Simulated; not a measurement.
## Molecular dynamics of TaSiN2H8F3 (part 1 of 5)

- system: TaSiN2H8F3
- method: RKS PBE/def2-SVP

It belongs to a series of runs on one base structure; here: dynamics from the highest image of the converged band. Figures and captions count atoms from 1; the log counts them from 0 in places.

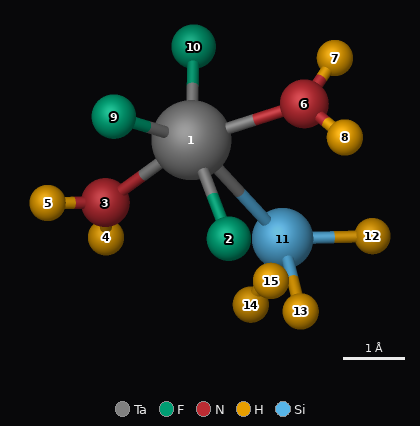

**Figure 1.** The input geometry (ball-and-stick view, seen at a tilt; atoms are numbered from 1 in the order of the input). Sticks mark near contacts. Bond lengths as drawn: F–Ta 1.90 to 2.06 Å, H–N 1.02 to 1.03 Å, H–Si 1.51 to 1.71 Å, N–Ta 2.03 to 2.04 Å and Si–Ta 2.77 Å.

Input
```yaml
crystal:
  periodic: [false, false, false]
  atoms:
    - { symbol: Ta, position_ang: [-0.207176, 0.140891, 0.20202] }
    - { symbol: F, position_ang: [1.851639, 0.215652, 0.133984] }
    - { symbol: "N", position_ang: [-0.295642, 0.235876, 2.225293] }
    - { symbol: H, position_ang: [-0.239243, -0.465019, 2.969484] }
    - { symbol: H, position_ang: [-0.388996, 1.167196, 2.658037] }
    - { symbol: "N", position_ang: [0.140673, -0.658887, -1.637013] }
    - { symbol: H, position_ang: [-0.557153, -1.214185, -2.147265] }
    - { symbol: H, position_ang: [1.065052, -0.830724, -2.048683] }
    - { symbol: F, position_ang: [-0.249003, 2.045401, 0.137049] }
    - { symbol: F, position_ang: [-1.997614, -0.400846, -0.116292] }
    - { symbol: Si, position_ang: [0.768404, -2.335102, 0.956302] }
    - { symbol: H, position_ang: [1.044781, -3.555642, 0.104582] }
    - { symbol: H, position_ang: [2.420145, -1.912919, 0.823849] }
    - { symbol: H, position_ang: [1.048783, -2.801857, 2.373711] }
    - { symbol: H, position_ang: [2.146751, -1.077037, 0.567641] }
basis:
  gaussian: { orbitals: def2-SVP }
hamiltonian:
  xc: pbe
md:
  timestep: 0.5
  n_steps: 200
  ensemble: nve
  temperature: 300.0
  initial_velocities: maxwell_boltzmann
  seed: 10837
```

Command:
```bash
dft run input.yaml --threads 4 --pin off --max-ram 5120MiB --backend cpu --events-out ev --progress --plain --runs-dir out
```

Output
```
Engine: dft, aarch64-unknown-linux-gnu
Functional definition: PBE
  parameter kappa = 0.804
  parameter beta = 0.06672455060314922
  exchange = pbe_x(kappa = kappa, mu = beta*pi^2/3)
  correlation = pbe_c(beta = beta)
1752 factors; their error is unknown
mean field evaluation 1: about -20649.5354 eV, gradient 1.0e2 eV
mean field evaluation 2: about -20471.4192 eV, gradient 2.5e2 eV
mean field evaluation 4: about -20668.6483 eV, gradient 2.1e1 eV
mean field evaluation 8: about -20669.8297 eV, gradient 7.7e-1 eV
mean field evaluation 16: about -20669.7192 eV, gradient 8.9e-3 eV
mean field -20669.71924029 eV, -759.5981716418 hartree, gradient 2.6e-5 eV, S^2 0.000000; 0 other end points of the search recorded, 0 dependent functions left out
the calculation of the forces begins
reference -20669.71930777 eV, -759.5981741215 hartree; 38, 38 occupied and 122, 122 virtual orbitals, 1752 factors
md step     0: t =     0.00 fs  T =   300.0 K  F+E_penalty+E_count = -20669.71924029 eV  E_kin = 0.504114 eV  conserved = -20669.21512629 eV  (36 SCF iters)
these checks for a lower state are left out or cut short: starts, cluster_reference, orbital_swaps, neighbouring_geometries, increment
1752 factors; their error is unknown
mean field -20669.71103688 eV, -759.5978701720 hartree, gradient 2.1e-5 eV, S^2 0.000000; 0 other end points of the search recorded, 0 dependent functions left out
the calculation of the forces begins
reference -20669.71110438 eV, -759.5978726527 hartree; 38, 38 occupied and 122, 122 virtual orbitals, 1752 factors
md step     1: t =     0.50 fs  T =   295.2 K  F+E_penalty+E_count = -20669.71103688 eV  E_kin = 0.496059 eV  conserved = -20669.21497802 eV  (35 SCF iters)
[... from here on the SCF iterations and repeated set-up lines of each step are left out, up to the last step ...]
md step     2: t =     1.00 fs  T =   281.9 K  F+E_penalty+E_count = -20669.68834782 eV  E_kin = 0.473733 eV  conserved = -20669.21461454 eV  (35 SCF iters)
md step     3: t =     1.50 fs  T =   263.4 K  F+E_penalty+E_count = -20669.65680029 eV  E_kin = 0.442625 eV  conserved = -20669.21417562 eV  (35 SCF iters)
md step     4: t =     2.00 fs  T =   243.6 K  F+E_penalty+E_count = -20669.62321933 eV  E_kin = 0.409396 eV  conserved = -20669.21382315 eV  (35 SCF iters)
md step     5: t =     2.50 fs  T =   225.8 K  F+E_penalty+E_count = -20669.59313781 eV  E_kin = 0.379472 eV  conserved = -20669.21366556 eV  (34 SCF iters)
md step     6: t =     3.00 fs  T =   211.5 K  F+E_penalty+E_count = -20669.56910508 eV  E_kin = 0.355393 eV  conserved = -20669.21371179 eV  (33 SCF iters)
md step     7: t =     3.50 fs  T =   200.3 K  F+E_penalty+E_count = -20669.55050743 eV  E_kin = 0.336625 eV  conserved = -20669.21388226 eV  (35 SCF iters)
md step     8: t =     4.00 fs  T =   190.8 K  F+E_penalty+E_count = -20669.53475681 eV  E_kin = 0.320693 eV  conserved = -20669.21406426 eV  (35 SCF iters)
md step     9: t =     4.50 fs  T =   181.4 K  F+E_penalty+E_count = -20669.51902688 eV  E_kin = 0.304859 eV  conserved = -20669.21416798 eV  (34 SCF iters)
md step    10: t =     5.00 fs  T =   171.1 K  F+E_penalty+E_count = -20669.50169131 eV  E_kin = 0.287542 eV  conserved = -20669.21414909 eV  (35 SCF iters)
md step    11: t =     5.50 fs  T =   160.1 K  F+E_penalty+E_count = -20669.48306123 eV  E_kin = 0.269052 eV  conserved = -20669.21400893 eV  (35 SCF iters)
md step    12: t =     6.00 fs  T =   149.7 K  F+E_penalty+E_count = -20669.46536992 eV  E_kin = 0.251578 eV  conserved = -20669.21379199 eV  (35 SCF iters)
md step    13: t =     6.50 fs  T =   141.9 K  F+E_penalty+E_count = -20669.45203107 eV  E_kin = 0.238444 eV  conserved = -20669.21358700 eV  (34 SCF iters)
md step    14: t =     7.00 fs  T =   138.5 K  F+E_penalty+E_count = -20669.44622282 eV  E_kin = 0.232717 eV  conserved = -20669.21350559 eV  (35 SCF iters)
md step    15: t =     7.50 fs  T =   140.2 K  F+E_penalty+E_count = -20669.44916244 eV  E_kin = 0.235532 eV  conserved = -20669.21363020 eV  (35 SCF iters)
md step    16: t =     8.00 fs  T =   145.8 K  F+E_penalty+E_count = -20669.45888217 eV  E_kin = 0.244930 eV  conserved = -20669.21395245 eV  (35 SCF iters)
md step    17: t =     8.50 fs  T =   152.4 K  F+E_penalty+E_count = -20669.47039623 eV  E_kin = 0.256040 eV  conserved = -20669.21435619 eV  (35 SCF iters)
md step    18: t =     9.00 fs  T =   156.4 K  F+E_penalty+E_count = -20669.47749097 eV  E_kin = 0.262822 eV  conserved = -20669.21466904 eV  (35 SCF iters)
md step    19: t =     9.50 fs  T =   155.1 K  F+E_penalty+E_count = -20669.47537285 eV  E_kin = 0.260627 eV  conserved = -20669.21474540 eV  (35 SCF iters)
md step    20: t =    10.00 fs  T =   147.8 K  F+E_penalty+E_count = -20669.46287882 eV  E_kin = 0.248334 eV  conserved = -20669.21454462 eV  (36 SCF iters)
md step    21: t =    10.50 fs  T =   136.3 K  F+E_penalty+E_count = -20669.44312312 eV  E_kin = 0.228976 eV  conserved = -20669.21414730 eV  (35 SCF iters)
md step    22: t =    11.00 fs  T =   124.1 K  F+E_penalty+E_count = -20669.42224079 eV  E_kin = 0.208516 eV  conserved = -20669.21372447 eV  (35 SCF iters)
md step    23: t =    11.50 fs  T =   115.0 K  F+E_penalty+E_count = -20669.40675577 eV  E_kin = 0.193300 eV  conserved = -20669.21345538 eV  (35 SCF iters)
md step    24: t =    12.00 fs  T =   111.5 K  F+E_penalty+E_count = -20669.40084474 eV  E_kin = 0.187410 eV  conserved = -20669.21343476 eV  (35 SCF iters)
md step    25: t =    12.50 fs  T =   113.8 K  F+E_penalty+E_count = -20669.40486647 eV  E_kin = 0.191233 eV  conserved = -20669.21363374 eV  (35 SCF iters)
md step    26: t =    13.00 fs  T =   120.1 K  F+E_penalty+E_count = -20669.41575122 eV  E_kin = 0.201813 eV  conserved = -20669.21393811 eV  (35 SCF iters)
md step    27: t =    13.50 fs  T =   127.7 K  F+E_penalty+E_count = -20669.42872648 eV  E_kin = 0.214505 eV  conserved = -20669.21422157 eV  (35 SCF iters)
md step    28: t =    14.00 fs  T =   133.8 K  F+E_penalty+E_count = -20669.43928986 eV  E_kin = 0.224892 eV  conserved = -20669.21439799 eV  (35 SCF iters)
md step    29: t =    14.50 fs  T =   137.0 K  F+E_penalty+E_count = -20669.44460890 eV  E_kin = 0.230178 eV  conserved = -20669.21443115 eV  (34 SCF iters)
md step    30: t =    15.00 fs  T =   136.8 K  F+E_penalty+E_count = -20669.44413823 eV  E_kin = 0.229814 eV  conserved = -20669.21432374 eV  (34 SCF iters)
md step    31: t =    15.50 fs  T =   134.2 K  F+E_penalty+E_count = -20669.43958806 eV  E_kin = 0.225478 eV  conserved = -20669.21410968 eV  (35 SCF iters)
md step    32: t =    16.00 fs  T =   131.2 K  F+E_penalty+E_count = -20669.43435203 eV  E_kin = 0.220494 eV  conserved = -20669.21385769 eV  (35 SCF iters)
md step    33: t =    16.50 fs  T =   130.2 K  F+E_penalty+E_count = -20669.43238346 eV  E_kin = 0.218720 eV  conserved = -20669.21366357 eV  (34 SCF iters)
md step    34: t =    17.00 fs  T =   132.7 K  F+E_penalty+E_count = -20669.43666331 eV  E_kin = 0.223042 eV  conserved = -20669.21362167 eV  (35 SCF iters)
md step    35: t =    17.50 fs  T =   139.3 K  F+E_penalty+E_count = -20669.44778300 eV  E_kin = 0.234018 eV  conserved = -20669.21376471 eV  (35 SCF iters)
md step    36: t =    18.00 fs  T =   148.4 K  F+E_penalty+E_count = -20669.46348134 eV  E_kin = 0.249449 eV  conserved = -20669.21403216 eV  (35 SCF iters)
md step    37: t =    18.50 fs  T =   157.9 K  F+E_penalty+E_count = -20669.47962367 eV  E_kin = 0.265337 eV  conserved = -20669.21428713 eV  (35 SCF iters)
md step    38: t =    19.00 fs  T =   165.4 K  F+E_penalty+E_count = -20669.49229329 eV  E_kin = 0.277901 eV  conserved = -20669.21439189 eV  (35 SCF iters)
md step    39: t =    19.50 fs  T =   170.0 K  F+E_penalty+E_count = -20669.49987449 eV  E_kin = 0.285586 eV  conserved = -20669.21428806 eV  (34 SCF iters)
md step    40: t =    20.00 fs  T =   172.5 K  F+E_penalty+E_count = -20669.50392447 eV  E_kin = 0.289890 eV  conserved = -20669.21403445 eV  (35 SCF iters)
md step    41: t =    20.50 fs  T =   175.3 K  F+E_penalty+E_count = -20669.50828042 eV  E_kin = 0.294507 eV  conserved = -20669.21377340 eV  (35 SCF iters)
md step    42: t =    21.00 fs  T =   180.5 K  F+E_penalty+E_count = -20669.51689348 eV  E_kin = 0.303245 eV  conserved = -20669.21364817 eV  (35 SCF iters)
md step    43: t =    21.50 fs  T =   189.2 K  F+E_penalty+E_count = -20669.53165500 eV  E_kin = 0.317935 eV  conserved = -20669.21371985 eV  (35 SCF iters)
md step    44: t =    22.00 fs  T =   200.8 K  F+E_penalty+E_count = -20669.55143990 eV  E_kin = 0.337492 eV  conserved = -20669.21394833 eV  (34 SCF iters)
md step    45: t =    22.50 fs  T =   213.3 K  F+E_penalty+E_count = -20669.57268206 eV  E_kin = 0.358444 eV  conserved = -20669.21423761 eV  (35 SCF iters)
md step    46: t =    23.00 fs  T =   224.0 K  F+E_penalty+E_count = -20669.59084041 eV  E_kin = 0.376346 eV  conserved = -20669.21449455 eV  (35 SCF iters)
md step    47: t =    23.50 fs  T =   230.4 K  F+E_penalty+E_count = -20669.60187468 eV  E_kin = 0.387216 eV  conserved = -20669.21465861 eV  (34 SCF iters)
md step    48: t =    24.00 fs  T =   231.2 K  F+E_penalty+E_count = -20669.60325067 eV  E_kin = 0.388551 eV  conserved = -20669.21469945 eV  (34 SCF iters)
md step    49: t =    24.50 fs  T =   226.0 K  F+E_penalty+E_count = -20669.59444934 eV  E_kin = 0.379842 eV  conserved = -20669.21460769 eV  (34 SCF iters)
md step    50: t =    25.00 fs  T =   215.8 K  F+E_penalty+E_count = -20669.57708390 eV  E_kin = 0.362685 eV  conserved = -20669.21439846 eV  (34 SCF iters)
md step    51: t =    25.50 fs  T =   202.6 K  F+E_penalty+E_count = -20669.55460605 eV  E_kin = 0.340485 eV  conserved = -20669.21412084 eV  (35 SCF iters)
md step    52: t =    26.00 fs  T =   189.0 K  F+E_penalty+E_count = -20669.53148609 eV  E_kin = 0.317629 eV  conserved = -20669.21385755 eV  (35 SCF iters)
md step    53: t =    26.50 fs  T =   177.4 K  F+E_penalty+E_count = -20669.51188372 eV  E_kin = 0.298179 eV  conserved = -20669.21370491 eV  (34 SCF iters)
md step    54: t =    27.00 fs  T =   169.3 K  F+E_penalty+E_count = -20669.49818487 eV  E_kin = 0.284464 eV  conserved = -20669.21372113 eV  (34 SCF iters)
md step    55: t =    27.50 fs  T =   164.4 K  F+E_penalty+E_count = -20669.49016310 eV  E_kin = 0.276283 eV  conserved = -20669.21387974 eV  (34 SCF iters)
md step    56: t =    28.00 fs  T =   161.5 K  F+E_penalty+E_count = -20669.48541961 eV  E_kin = 0.271346 eV  conserved = -20669.21407342 eV  (34 SCF iters)
md step    57: t =    28.50 fs  T =   158.8 K  F+E_penalty+E_count = -20669.48102959 eV  E_kin = 0.266854 eV  conserved = -20669.21417525 eV  (34 SCF iters)
md step    58: t =    29.00 fs  T =   155.5 K  F+E_penalty+E_count = -20669.47545366 eV  E_kin = 0.261330 eV  conserved = -20669.21412359 eV  (34 SCF iters)
md step    59: t =    29.50 fs  T =   152.0 K  F+E_penalty+E_count = -20669.46946014 eV  E_kin = 0.255495 eV  conserved = -20669.21396563 eV  (34 SCF iters)
md step    60: t =    30.00 fs  T =   149.7 K  F+E_penalty+E_count = -20669.46541849 eV  E_kin = 0.251595 eV  conserved = -20669.21382313 eV  (35 SCF iters)
md step    61: t =    30.50 fs  T =   149.8 K  F+E_penalty+E_count = -20669.46548240 eV  E_kin = 0.251681 eV  conserved = -20669.21380180 eV  (34 SCF iters)
md step    62: t =    31.00 fs  T =   152.4 K  F+E_penalty+E_count = -20669.46998778 eV  E_kin = 0.256066 eV  conserved = -20669.21392157 eV  (35 SCF iters)
md step    63: t =    31.50 fs  T =   156.5 K  F+E_penalty+E_count = -20669.47710036 eV  E_kin = 0.262976 eV  conserved = -20669.21412410 eV  (34 SCF iters)
md step    64: t =    32.00 fs  T =   160.3 K  F+E_penalty+E_count = -20669.48365172 eV  E_kin = 0.269324 eV  conserved = -20669.21432798 eV  (34 SCF iters)
md step    65: t =    32.50 fs  T =   161.8 K  F+E_penalty+E_count = -20669.48635927 eV  E_kin = 0.271882 eV  conserved = -20669.21447713 eV  (34 SCF iters)
md step    66: t =    33.00 fs  T =   159.6 K  F+E_penalty+E_count = -20669.48276161 eV  E_kin = 0.268222 eV  conserved = -20669.21453982 eV  (34 SCF iters)
md step    67: t =    33.50 fs  T =   153.1 K  F+E_penalty+E_count = -20669.47177947 eV  E_kin = 0.257281 eV  conserved = -20669.21449813 eV  (34 SCF iters)
md step    68: t =    34.00 fs  T =   142.6 K  F+E_penalty+E_count = -20669.45401538 eV  E_kin = 0.239664 eV  conserved = -20669.21435147 eV  (35 SCF iters)
md step    69: t =    34.50 fs  T =   129.5 K  F+E_penalty+E_count = -20669.43176830 eV  E_kin = 0.217646 eV  conserved = -20669.21412234 eV  (35 SCF iters)
md step    70: t =    35.00 fs  T =   115.9 K  F+E_penalty+E_count = -20669.40863859 eV  E_kin = 0.194772 eV  conserved = -20669.21386635 eV  (34 SCF iters)
md step    71: t =    35.50 fs  T =   104.1 K  F+E_penalty+E_count = -20669.38862176 eV  E_kin = 0.174956 eV  conserved = -20669.21366545 eV  (34 SCF iters)
md step    72: t =    36.00 fs  T =    95.9 K  F+E_penalty+E_count = -20669.37481851 eV  E_kin = 0.161218 eV  conserved = -20669.21360079 eV  (34 SCF iters)
md step    73: t =    36.50 fs  T =    91.9 K  F+E_penalty+E_count = -20669.36820341 eV  E_kin = 0.154496 eV  conserved = -20669.21370719 eV  (34 SCF iters)
md step    74: t =    37.00 fs  T =    91.2 K  F+E_penalty+E_count = -20669.36713701 eV  E_kin = 0.153201 eV  conserved = -20669.21393606 eV  (35 SCF iters)
md step    75: t =    37.50 fs  T =    91.6 K  F+E_penalty+E_count = -20669.36814490 eV  E_kin = 0.153980 eV  conserved = -20669.21416466 eV  (35 SCF iters)
md step    76: t =    38.00 fs  T =    91.4 K  F+E_penalty+E_count = -20669.36779222 eV  E_kin = 0.153531 eV  conserved = -20669.21426160 eV  (34 SCF iters)
md step    77: t =    38.50 fs  T =    89.5 K  F+E_penalty+E_count = -20669.36465164 eV  E_kin = 0.150478 eV  conserved = -20669.21417389 eV  (35 SCF iters)
md step    78: t =    39.00 fs  T =    87.0 K  F+E_penalty+E_count = -20669.36008078 eV  E_kin = 0.146113 eV  conserved = -20669.21396821 eV  (35 SCF iters)
md step    79: t =    39.50 fs  T =    85.4 K  F+E_penalty+E_count = -20669.35721567 eV  E_kin = 0.143430 eV  conserved = -20669.21378562 eV  (35 SCF iters)
md step    80: t =    40.00 fs  T =    86.4 K  F+E_penalty+E_count = -20669.35886428 eV  E_kin = 0.145127 eV  conserved = -20669.21373748 eV  (34 SCF iters)
md step    81: t =    40.50 fs  T =    90.4 K  F+E_penalty+E_count = -20669.36581238 eV  E_kin = 0.151976 eV  conserved = -20669.21383597 eV  (34 SCF iters)
md step    82: t =    41.00 fs  T =    96.8 K  F+E_penalty+E_count = -20669.37658916 eV  E_kin = 0.162580 eV  conserved = -20669.21400872 eV  (35 SCF iters)
md step    83: t =    41.50 fs  T =   103.7 K  F+E_penalty+E_count = -20669.38850219 eV  E_kin = 0.174332 eV  conserved = -20669.21417043 eV  (36 SCF iters)
md step    84: t =    42.00 fs  T =   109.9 K  F+E_penalty+E_count = -20669.39896413 eV  E_kin = 0.184699 eV  conserved = -20669.21426508 eV  (35 SCF iters)
md step    85: t =    42.50 fs  T =   114.3 K  F+E_penalty+E_count = -20669.40641128 eV  E_kin = 0.192140 eV  conserved = -20669.21427122 eV  (35 SCF iters)
md step    86: t =    43.00 fs  T =   116.9 K  F+E_penalty+E_count = -20669.41069202 eV  E_kin = 0.196501 eV  conserved = -20669.21419118 eV  (34 SCF iters)
md step    87: t =    43.50 fs  T =   118.4 K  F+E_penalty+E_count = -20669.41306296 eV  E_kin = 0.199019 eV  conserved = -20669.21404359 eV  (34 SCF iters)
md step    88: t =    44.00 fs  T =   120.2 K  F+E_penalty+E_count = -20669.41587529 eV  E_kin = 0.202008 eV  conserved = -20669.21386774 eV  (35 SCF iters)
md step    89: t =    44.50 fs  T =   123.9 K  F+E_penalty+E_count = -20669.42192873 eV  E_kin = 0.208206 eV  conserved = -20669.21372238 eV  (35 SCF iters)
md step    90: t =    45.00 fs  T =   130.8 K  F+E_penalty+E_count = -20669.43352140 eV  E_kin = 0.219845 eV  conserved = -20669.21367606 eV  (34 SCF iters)
md step    91: t =    45.50 fs  T =   141.4 K  F+E_penalty+E_count = -20669.45137465 eV  E_kin = 0.237593 eV  conserved = -20669.21378121 eV  (34 SCF iters)
md step    92: t =    46.00 fs  T =   154.6 K  F+E_penalty+E_count = -20669.47384380 eV  E_kin = 0.259805 eV  conserved = -20669.21403877 eV  (34 SCF iters)
md step    93: t =    46.50 fs  T =   168.2 K  F+E_penalty+E_count = -20669.49695978 eV  E_kin = 0.282588 eV  conserved = -20669.21437161 eV  (34 SCF iters)
md step    94: t =    47.00 fs  T =   179.1 K  F+E_penalty+E_count = -20669.51565258 eV  E_kin = 0.301011 eV  conserved = -20669.21464203 eV  (34 SCF iters)
md step    95: t =    47.50 fs  T =   185.2 K  F+E_penalty+E_count = -20669.52585825 eV  E_kin = 0.311139 eV  conserved = -20669.21471932 eV  (34 SCF iters)
md step    96: t =    48.00 fs  T =   185.6 K  F+E_penalty+E_count = -20669.52646728 eV  E_kin = 0.311901 eV  conserved = -20669.21456632 eV  (35 SCF iters)
md step    97: t =    48.50 fs  T =   181.8 K  F+E_penalty+E_count = -20669.51984634 eV  E_kin = 0.305571 eV  conserved = -20669.21427531 eV  (35 SCF iters)
md step    98: t =    49.00 fs  T =   176.4 K  F+E_penalty+E_count = -20669.51043196 eV  E_kin = 0.296421 eV  conserved = -20669.21401076 eV  (34 SCF iters)
md step    99: t =    49.50 fs  T =   171.6 K  F+E_penalty+E_count = -20669.50227771 eV  E_kin = 0.288388 eV  conserved = -20669.21388979 eV  (35 SCF iters)
md step   100: t =    50.00 fs  T =   168.6 K  F+E_penalty+E_count = -20669.49727797 eV  E_kin = 0.283366 eV  conserved = -20669.21391244 eV  (34 SCF iters)
md step   101: t =    50.50 fs  T =   167.3 K  F+E_penalty+E_count = -20669.49511520 eV  E_kin = 0.281121 eV  conserved = -20669.21399413 eV  (35 SCF iters)
md step   102: t =    51.00 fs  T =   166.9 K  F+E_penalty+E_count = -20669.49448011 eV  E_kin = 0.280426 eV  conserved = -20669.21405387 eV  (35 SCF iters)
md step   103: t =    51.50 fs  T =   166.8 K  F+E_penalty+E_count = -20669.49431759 eV  E_kin = 0.280255 eV  conserved = -20669.21406256 eV  (34 SCF iters)
md step   104: t =    52.00 fs  T =   166.8 K  F+E_penalty+E_count = -20669.49435145 eV  E_kin = 0.280321 eV  conserved = -20669.21403069 eV  (35 SCF iters)
md step   105: t =    52.50 fs  T =   167.2 K  F+E_penalty+E_count = -20669.49499805 eV  E_kin = 0.281021 eV  conserved = -20669.21397687 eV  (34 SCF iters)
md step   106: t =    53.00 fs  T =   168.5 K  F+E_penalty+E_count = -20669.49709764 eV  E_kin = 0.283184 eV  conserved = -20669.21391393 eV  (34 SCF iters)
md step   107: t =    53.50 fs  T =   171.3 K  F+E_penalty+E_count = -20669.50167509 eV  E_kin = 0.287818 eV  conserved = -20669.21385737 eV  (34 SCF iters)
md step   108: t =    54.00 fs  T =   176.0 K  F+E_penalty+E_count = -20669.50964956 eV  E_kin = 0.295815 eV  conserved = -20669.21383475 eV  (35 SCF iters)
md step   109: t =    54.50 fs  T =   183.0 K  F+E_penalty+E_count = -20669.52136785 eV  E_kin = 0.307482 eV  conserved = -20669.21388567 eV  (35 SCF iters)
md step   110: t =    55.00 fs  T =   191.6 K  F+E_penalty+E_count = -20669.53600248 eV  E_kin = 0.321963 eV  conserved = -20669.21403931 eV  (35 SCF iters)
md step   111: t =    55.50 fs  T =   200.5 K  F+E_penalty+E_count = -20669.55113988 eV  E_kin = 0.336856 eV  conserved = -20669.21428426 eV  (34 SCF iters)
```

Cost: the PBE/def2-SVP dynamics run behind this (15 atoms in its input) took 9.3 min (wall time) on 4 threads of Arm Neoverse V1, with a peak memory of 0.25 GiB. The host was shared, so the time is rough. The program was a development build.
